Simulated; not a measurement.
# States layer by layer in Si/Rh(111)

The density of states of Si/Rh(111), projected onto the atoms of each layer (PBE, 6 × 6 k-points in the plane). Symbols along the top name the layers, the dashed line is the Fermi level. The brightest or darkest 1 % of values share one colour.

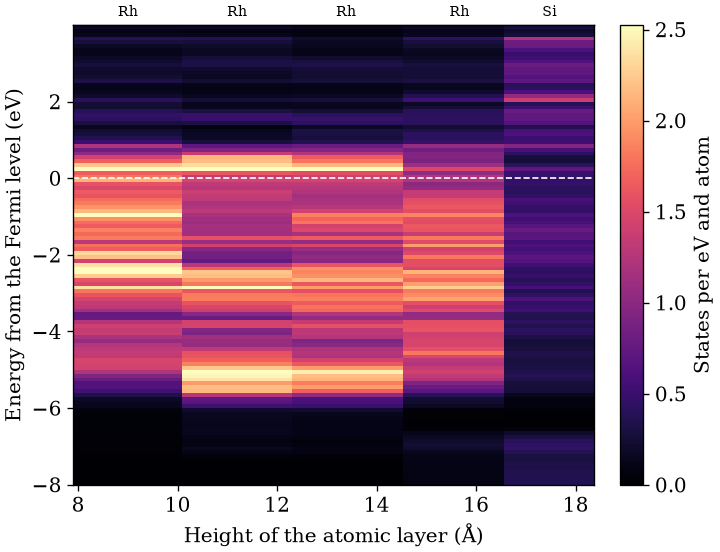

Within 1 eV of the Fermi level the Rh layer at 9.0 Å has the most states, 1.68 per eV and atom, and the Si layer at 17.5 Å the fewest, 0.50. There is one Si atom to 12.5 Å² of surface. Si sits on the upper face alone, in fcc hollows; whether it would rather sit elsewhere isn't told here. The lower face is bare.

Unless a measurement is named, the values are calculated.

Measured cost: 3.9 min on 4 threads of Arm Neoverse V1, shared host (relaxation of atoms and DOS, PBE, SiRh8, 18 atoms, k-mesh 6×6×1, cutoff 420 eV).
